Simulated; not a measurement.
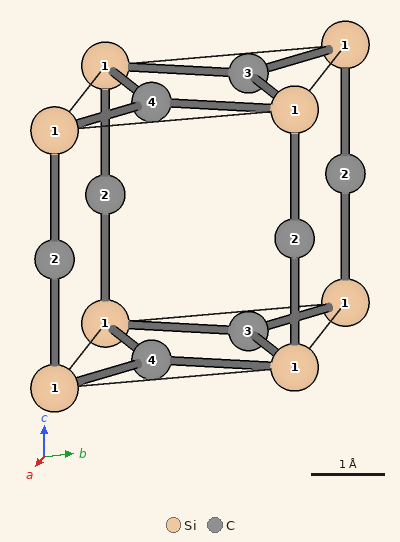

Fig. 1: The input geometry (ball-and-stick view of the cell of the calculation, seen slightly off an axis; atoms are numbered from 1 in the order of the input).

**Run report: SiC3, geometry relaxation (part 1 of 2)**

- system: SiC3 (4 atoms in the cell)
- method: DFT PBE, scalar-relativistic, plane waves, PAW, no spin polarisation

The structure was made by swapping elements on the sites of another compound; it need not be a known phase. It belongs to a series of runs on one base structure; here: Li3N type (P6/mmm, No. 191). Figures and captions count atoms from 1; the log counts them from 0 in places.

**The input**
```yaml
crystal:
  lattice:
    - [3.5049254226, 0.0, 0.0]
    - [-1.7524627113, 3.0353544544, 0.0]
    - [0.0, 0.0, 3.6990850737]
  atoms:
    - { symbol: Si, position: [0.0, 0.0, 0.0] }
    - { symbol: C, position: [0.0, 0.0, 0.5] }
    - { symbol: C, position: [0.3333333333, 0.6666666667, 0.0] }
    - { symbol: C, position: [0.6666666667, 0.3333333333, 0.0] }
basis:
  ecutwfc: 420
kpoints:
  mp_grid: { grid: [6, 6, 6] }
hamiltonian:
  xc: pbe
scf:
  occupations: { method: gaussian, width: 0.1 }
  lower_state_search: "off"
output:
  forces: true
  stress: true
  eigenvalues: true
relax:
  adjacent_minimum: "off"
  f_tol: 0.04
  max_steps: 70
  cell: { stress_tol: 0.4 }
```

Machine: 1 thread of Arm Neoverse N1, 24 GiB of memory available, shared host.

Launch command:
```bash
dft run input.yaml --threads 1 --pin off --max-ram 2560MiB --backend cpu --events-out ev --progress --plain --runs-dir out
```

**Output**
```
Engine: dft, aarch64-unknown-linux-gnu
Pseudopotentials: kind: paw
Pseudopotential: Si, paw, valence charge 4, recommended cutoff 420 eV (normal), Si.paw
Pseudopotential: C, paw, valence charge 4, recommended cutoff 420 eV (normal), C.paw
Functional definition: PBE
  parameter kappa = 0.804
  parameter beta = 0.06672455060314922
  exchange = pbe_x(kappa = kappa, mu = beta*pi^2/3)
  correlation = pbe_c(beta = beta)
Crystal: 4 atoms, lattice volume = 39.353 Å³
Basis set: ecut = 420 eV, 775 PW (Γ), exchange–correlation on 48×48×50 points (8 copies of the dense FFT grid, shifted against one another)
Bands: 12, of which v1, the nominal top of the filled ones, is band 8 counted from 1 (7 counted from 0)
Symmetry: 24 space group operations
Space group: P6/mmm (ITA 191), of the structure as read, at distance tolerance 3.4e-5 Å
k-points: 28 of 216
Non-local potential: Si, projectors of the file, l = 0: 2, l = 1: 2, l = 2: 2
Non-local potential: C, projectors of the file, l = 0: 2, l = 1: 2, l = 2: 1
PAW form: soft (Blöchl's): semilocal exchange-correlation on the pseudo side does not see the compensation charge
PAW one-centre angular grid: Si, 110 points (default); XC on 64 Gauss nodes
PAW one-centre angular grid: C, 110 points (default); XC on 64 Gauss nodes
Initial density: superposition of atomic densities (neutral atoms: chi_scale 0, normalization atom), corrected by the library's trained network
Initial wavefunctions: pseudopotential atomic-orbital guess
Functional: x = pbe(κ = 0.804, μ = 0.2195149727645171), c = pbe(β = 0.06672455060314922)
SCF iter   1: F=—  HF=-1377.312763 eV  |F-HF|=—  |Δ(HF+E_count)|=         —  Δρ=9.92e-3  dr2=4.75e-2  ethr=1.77e-3  ⟨swp⟩=5.7  Hψ=2186  notcnv=0
preconditioner: auto → none  [metal: Δε(μ)=0.027 eV  Ē_g=8.835 eV  σ=0.100 eV  W_gap=0.15  n_scr=8 (ndim 8)  ℏωp=23.7 eV  f_vac=0.000  D(μ)=1.31/eV (n_scr^D=8)  sad-step TF]
SCF iter   2: F=—  HF=-1377.304440 eV  |F-HF|=—  |Δ(HF+E_count)|=   8.32e-3  Δρ=5.79e-3  dr2=1.93e-2  ethr=2.97e-4  ⟨swp⟩=1.0  Hψ=560  notcnv=0
SCF iter   3: F=—  HF=-1377.299220 eV  |F-HF|=—  |Δ(HF+E_count)|=   5.22e-3  Δρ=7.69e-4  dr2=2.00e-4  ethr=1.21e-4  ⟨swp⟩=2.2  Hψ=552  notcnv=0
SCF iter   4: F=—  HF=-1377.299234 eV  |F-HF|=—  |Δ(HF+E_count)|=   1.46e-5  Δρ=1.37e-4  dr2=7.72e-6  ethr=1.25e-6  ⟨swp⟩=2.4  Hψ=556  notcnv=0
SCF iter   5: F=—  HF=-1377.299470 eV  |F-HF|=—  |Δ(HF+E_count)|=   2.36e-4  Δρ=3.06e-5  dr2=1.61e-7  ethr=4.82e-8  ⟨swp⟩=2.3  Hψ=553  notcnv=0
SCF iter   6: F=-1377.299471 eV  HF=-1377.299471 eV  |F-HF|=3.35e-9  |Δ(HF+E_count)|=   2.54e-7  Δρ=3.29e-6  dr2=1.69e-9  ethr=6.25e-10  ⟨swp⟩=5.5  Hψ=1602  notcnv=0
SCF 1 converged in 6 iterations: F = -1377.299471 eV  dr2 = 1.69e-9
  greatest PAW one-centre occupation: 0.736 electrons in one spin orbital (limit 2), on the C atom at site 3 (counted from 0), in its partial waves of l = 0
relax step   1: F+E_penalty+E_count = -1377.29947070 eV  Δ(F+E_penalty+E_count) = +0.000e0 eV  max|allowed force component| = 2.072e-15 eV/Å  Δτ_max = 0.0000 Å  P = +7.992 GPa  Ω = 39.353 Å³  (6 SCF iters, dr2 threshold 1.00e-7 eV, accepted)
Crystal: 4 atoms, lattice volume = 40.146 Å³
Initial density: handed on by an earlier stage of this run
Initial wavefunctions: those handed on with the density
iter 1 solved again at ethr=8.63e-5 eV; its pass at ethr=3.10e-3 eV (dr2=1.38e-2 eV) is discarded
SCF iter   1: F=—  HF=-1377.364601 eV  |F-HF|=—  |Δ(HF+E_count)|=         —  Δρ=4.15e-3  dr2=1.35e-2  ethr=8.63e-5  ⟨swp⟩=1.0  Hψ=2400  notcnv=0
preconditioner: auto → none  [metal: Δε(μ)=0.032 eV  Ē_g=8.671 eV  σ=0.100 eV  W_gap=0.18  n_scr=8 (ndim 8)  ℏωp=23.4 eV  f_vac=0.000  D(μ)=1.50/eV (n_scr^D=8)]
SCF iter   2: F=—  HF=-1377.362704 eV  |F-HF|=—  |Δ(HF+E_count)|=   1.90e-3  Δρ=1.46e-3  dr2=1.39e-3  ethr=8.41e-5  ⟨swp⟩=1.0  Hψ=336  notcnv=0
SCF iter   3: F=—  HF=-1377.362504 eV  |F-HF|=—  |Δ(HF+E_count)|=   2.00e-4  Δρ=3.51e-4  dr2=4.39e-5  ethr=8.67e-6  ⟨swp⟩=1.0  Hψ=336  notcnv=0
SCF iter   4: F=—  HF=-1377.362748 eV  |F-HF|=—  |Δ(HF+E_count)|=   2.44e-4  Δρ=6.11e-5  dr2=2.07e-6  ethr=2.75e-7  ⟨swp⟩=2.6  Hψ=552  notcnv=0
iter 5 did not close the SCF: its close was put off for the readings that it lacked (scf_convergence_deferred on its scf_iter line)
SCF iter   5: F=-1377.362748 eV  HF=-1377.362748 eV  |F-HF|=1.52e-8  |Δ(HF+E_count)|=   4.33e-8  Δρ=9.15e-6  dr2=3.00e-8  ethr=1.29e-8  ⟨swp⟩=2.4  Hψ=560  notcnv=0
SCF iter   6: F=-1377.362748 eV  HF=-1377.362748 eV  |F-HF|=5.63e-10  |Δ(HF+E_count)|=   2.39e-8  Δρ=2.20e-6  dr2=1.75e-9  ethr=1.88e-10  ⟨swp⟩=2.1  Hψ=1128  notcnv=0
SCF 2 converged in 6 iterations: F = -1377.362748 eV  dr2 = 1.75e-9
relax step   2: F+E_penalty+E_count = -1377.36274819 eV  Δ(F+E_penalty+E_count) = -6.328e-2 eV  max|allowed force component| = 5.921e-16 eV/Å  Δτ_max = 0.0000 Å  P = +4.179 GPa  Ω = 40.146 Å³  energy of the carried Pulay correction = -1.460e-3 eV  (6 SCF iters, dr2 threshold 4.00e-7 eV, accepted)
Crystal: 4 atoms, lattice volume = 40.984 Å³
Basis set: ecut = 420 eV, 769 PW (Γ), exchange–correlation on 48×48×50 points (8 copies of the dense FFT grid, shifted against one another)
iter 1 solved again at ethr=3.21e-4 eV; its pass at ethr=3.10e-3 eV (dr2=5.14e-2 eV) is discarded
SCF iter   1: F=—  HF=-1377.408439 eV  |F-HF|=—  |Δ(HF+E_count)|=         —  Δρ=7.83e-3  dr2=4.96e-2  ethr=3.21e-4  ⟨swp⟩=1.0  Hψ=2498  notcnv=0
preconditioner: auto → none  [metal: Δε(μ)=0.040 eV  Ē_g=8.544 eV  σ=0.100 eV  W_gap=0.22  n_scr=8 (ndim 8)  ℏωp=23.2 eV  f_vac=0.000  D(μ)=1.37/eV (n_scr^D=8)]
SCF iter   2: F=—  HF=-1377.402485 eV  |F-HF|=—  |Δ(HF+E_count)|=   5.95e-3  Δρ=3.34e-3  dr2=7.77e-3  ethr=3.10e-4  ⟨swp⟩=1.0  Hψ=336  notcnv=0
SCF iter   3: F=—  HF=-1377.401385 eV  |F-HF|=—  |Δ(HF+E_count)|=   1.10e-3  Δρ=5.65e-4  dr2=1.08e-4  ethr=4.85e-5  ⟨swp⟩=1.0  Hψ=337  notcnv=0
SCF iter   4: F=—  HF=-1377.401633 eV  |F-HF|=—  |Δ(HF+E_count)|=   2.48e-4  Δρ=1.05e-4  dr2=3.46e-6  ethr=6.76e-7  ⟨swp⟩=2.6  Hψ=552  notcnv=0
iter 5 did not close the SCF: its close was put off for the readings that it lacked (scf_convergence_deferred on its scf_iter line)
SCF iter   5: F=-1377.401635 eV  HF=-1377.401635 eV  |F-HF|=6.59e-8  |Δ(HF+E_count)|=   2.06e-6  Δρ=2.14e-5  dr2=1.27e-7  ethr=2.16e-8  ⟨swp⟩=2.0  Hψ=547  notcnv=0
SCF iter   6: F=-1377.401635 eV  HF=-1377.401635 eV  |F-HF|=3.43e-9  |Δ(HF+E_count)|=   1.02e-7  Δρ=4.29e-6  dr2=3.67e-9  ethr=7.93e-10  ⟨swp⟩=2.1  Hψ=1248  notcnv=0
the search or the solves at the SCF's close seem to have found levels that the self-consistency loop had missed (the run counts 1). By its estimate they hold under 1e-12 electrons; where the run keeps them, the occupations were computed again with them
SCF 3 converged in 6 iterations: F = -1377.401635 eV  dr2 = 3.67e-9
  greatest PAW one-centre occupation: 0.735 electrons in one spin orbital (limit 2), on the C atom at site 3 (counted from 0), in its partial waves of l = 0
relax step   3: F+E_penalty+E_count = -1377.40163468 eV  Δ(F+E_penalty+E_count) = -3.889e-2 eV  max|allowed force component| = 2.035e-16 eV/Å  Δτ_max = 0.0000 Å  P = +0.659 GPa  Ω = 40.984 Å³  energy of the carried Pulay correction = -2.766e-3 eV  (6 SCF iters, dr2 threshold 4.00e-7 eV, accepted)
Crystal: 4 atoms, lattice volume = 41.143 Å³
iter 1 solved again at ethr=9.91e-7 eV; its pass at ethr=3.10e-3 eV (dr2=1.59e-4 eV) is discarded
SCF iter   1: F=—  HF=-1377.401465 eV  |F-HF|=—  |Δ(HF+E_count)|=         —  Δρ=5.31e-4  dr2=1.49e-4  ethr=9.91e-7  ⟨swp⟩=1.2  Hψ=2122  notcnv=0
preconditioner: auto → none  [metal: Δε(μ)=0.024 eV  Ē_g=8.514 eV  σ=0.100 eV  W_gap=0.13  n_scr=8 (ndim 8)  ℏωp=23.2 eV  f_vac=0.000  D(μ)=1.28/eV (n_scr^D=8)]
SCF iter   2: F=—  HF=-1377.401649 eV  |F-HF|=—  |Δ(HF+E_count)|=   1.84e-4  Δρ=2.11e-4  dr2=2.61e-5  ethr=9.29e-7  ⟨swp⟩=1.9  Hψ=499  notcnv=0
iter 3 did not close the SCF: its close was put off for the readings that it lacked (scf_convergence_deferred on its scf_iter line)
SCF iter   3: F=-1377.401643 eV  HF=-1377.401643 eV  |F-HF|=1.14e-7  |Δ(HF+E_count)|=   6.30e-6  Δρ=3.20e-5  dr2=3.18e-7  ethr=1.63e-7  ⟨swp⟩=2.3  Hψ=516  notcnv=0
iter 4 did not close the SCF: its close was put off for the readings that it lacked (scf_convergence_deferred on its scf_iter line)
SCF iter   4: F=-1377.401643 eV  HF=-1377.401643 eV  |F-HF|=5.90e-9  |Δ(HF+E_count)|=   3.87e-8  Δρ=5.21e-6  dr2=4.81e-9  ethr=1.99e-9  ⟨swp⟩=2.2  Hψ=535  notcnv=0
iter 5 did not close the SCF: its close was put off for the readings that it lacked (scf_convergence_deferred on its scf_iter line)
SCF iter   5: F=-1377.401643 eV  HF=-1377.401643 eV  |F-HF|=1.59e-10  |Δ(HF+E_count)|=   6.23e-9  Δρ=9.50e-7  dr2=3.41e-10  ethr=3.00e-11  ⟨swp⟩=2.0  Hψ=560  notcnv=0
SCF iter   6: F=-1377.401643 eV  HF=-1377.401643 eV  |F-HF|=8.19e-12  |Δ(HF+E_count)|=  3.57e-11  Δρ=2.09e-7  dr2=1.04e-11  ethr=2.13e-12  ⟨swp⟩=1.0  Hψ=1011  notcnv=0
SCF 4 converged in 6 iterations: F = -1377.401643 eV  dr2 = 1.04e-11
relax step   4: F+E_penalty+E_count = -1377.40164294 eV  Δ(F+E_penalty+E_count) = -8.269e-6 eV  max|allowed force component| = 4.071e-16 eV/Å  Δτ_max = 0.0000 Å  P = +0.006 GPa  Ω = 41.143 Å³  energy of the carried Pulay correction = -3.087e-3 eV  (6 SCF iters, dr2 threshold 4.00e-7 eV, accepted)
Basis set: ecut = 420 eV, 769 PW (Γ), exchange–correlation on 50×50×50 points (8 copies of the dense FFT grid, shifted against one another)
Initial wavefunctions: pseudopotential atomic-orbital guess (no wavefunctions were taken with the density)
iter 1 solved again at ethr=3.93e-7 eV; its pass at ethr=3.10e-3 eV (dr2=6.30e-5 eV) is discarded
SCF iter   1: F=—  HF=-1377.406619 eV  |F-HF|=—  |Δ(HF+E_count)|=         —  Δρ=2.45e-4  dr2=3.93e-6  ethr=3.93e-7  ⟨swp⟩=3.1  Hψ=3174  notcnv=0
preconditioner: auto → none  [metal: Δε(μ)=0.143 eV  Ē_g=8.519 eV  σ=0.100 eV  W_gap=0.50  n_scr=8 (ndim 8)  ℏωp=23.2 eV  f_vac=0.000  D(μ)=1.28/eV (n_scr^D=8)]
SCF iter   2: F=—  HF=-1377.406788 eV  |F-HF|=—  |Δ(HF+E_count)|=   1.69e-4  Δρ=1.20e-4  dr2=7.73e-7  ethr=2.46e-8  ⟨swp⟩=2.4  Hψ=553  notcnv=0
SCF iter   3: F=—  HF=-1377.406793 eV  |F-HF|=—  |Δ(HF+E_count)|=   5.10e-6  Δρ=2.04e-5  dr2=2.84e-8  ethr=4.83e-9  ⟨swp⟩=2.1  Hψ=552  notcnv=0
iter 4 did not close the SCF: its close was put off for the readings that it lacked (scf_convergence_deferred on its scf_iter line)
SCF iter   4: F=-1377.406793 eV  HF=-1377.406793 eV  |F-HF|=1.29e-9  |Δ(HF+E_count)|=   1.12e-7  Δρ=2.63e-6  dr2=1.05e-9  ethr=1.77e-10  ⟨swp⟩=2.0  Hψ=564  notcnv=0
iter 5 did not close the SCF: its close was put off for the readings that it lacked (scf_convergence_deferred on its scf_iter line)
SCF iter   5: F=-1377.406793 eV  HF=-1377.406793 eV  |F-HF|=2.93e-11  |Δ(HF+E_count)|=   1.81e-9  Δρ=3.31e-7  dr2=1.14e-11  ethr=6.56e-12  ⟨swp⟩=2.2  Hψ=530  notcnv=0
SCF iter   6: F=-1377.406793 eV  HF=-1377.406793 eV  |F-HF|=4.55e-13  |Δ(HF+E_count)|=  3.21e-11  Δρ=4.56e-8  dr2=2.25e-13  ethr=1.00e-12  ⟨swp⟩=2.1  Hψ=1008  notcnv=0
SCF 5 converged in 6 iterations: F = -1377.406793 eV  dr2 = 2.25e-13
relax step   5: F+E_penalty+E_count = -1377.40679316 eV  Δ(F+E_penalty+E_count) = -5.150e-3 eV  max|allowed force component| = 5.921e-16 eV/Å  Δτ_max = 0.0000 Å  P = +0.180 GPa  Ω = 41.143 Å³  stress off target by 2.90e-1 GPa  SCF on the basis re-selected at this cell (its energy is not comparable with the rows above)  (6 SCF iters)
```

Time and hardware: the PBE cell relaxation behind this (4 atoms in its input) took 9 s of wall time on one thread of Arm Neoverse N1. The machine was shared with other jobs. The program was a development build.
